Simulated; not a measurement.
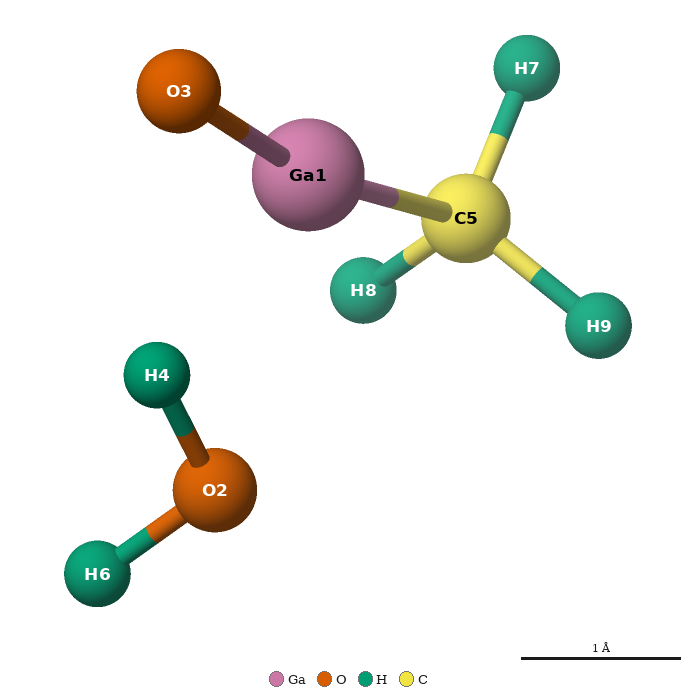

Numbered structure. The computed structure is the end point of a PBE0-D4/def2-TZVP optimisation.

Which atoms are bonded, and how long are the bonds?

```csv
bond,length (Å)
Ga1–O3,1.676
Ga1–C5,1.927
O2–H4,1.003
O2–H6,0.962
C5–H7,1.090
C5–H8,1.091
C5–H9,1.091
```

Timing: the PBE0-D4/def2-TZVP run behind this (9 atoms in its input) needed 44 s of wall time on 4 threads (processor not recorded). The program was a development build.
